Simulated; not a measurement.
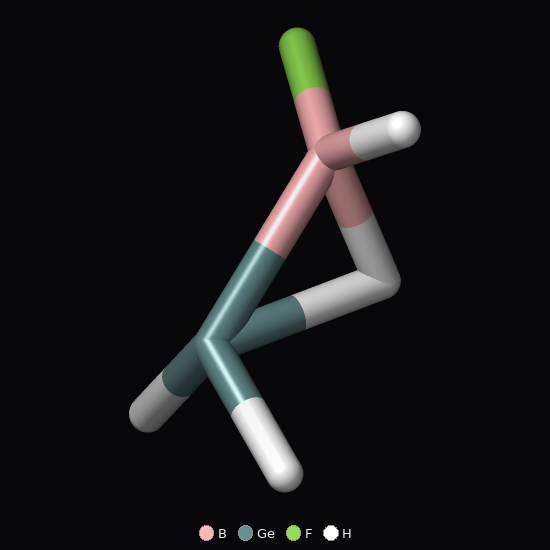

The picture comes from a calculation with the program.

A stick model of a molecule. Every bond is drawn as one stick, whatever its order.

Describe the molecule.

It has 7 atoms: 1 boron, 1 fluorine, 1 germanium and 4 hydrogen (BFGeH4). The point group is C1.

The run behind this (7 atoms in its input) took 17 s of wall time on 2 threads of Arm Neoverse V2. The host was shared with other jobs. The program was a development build.
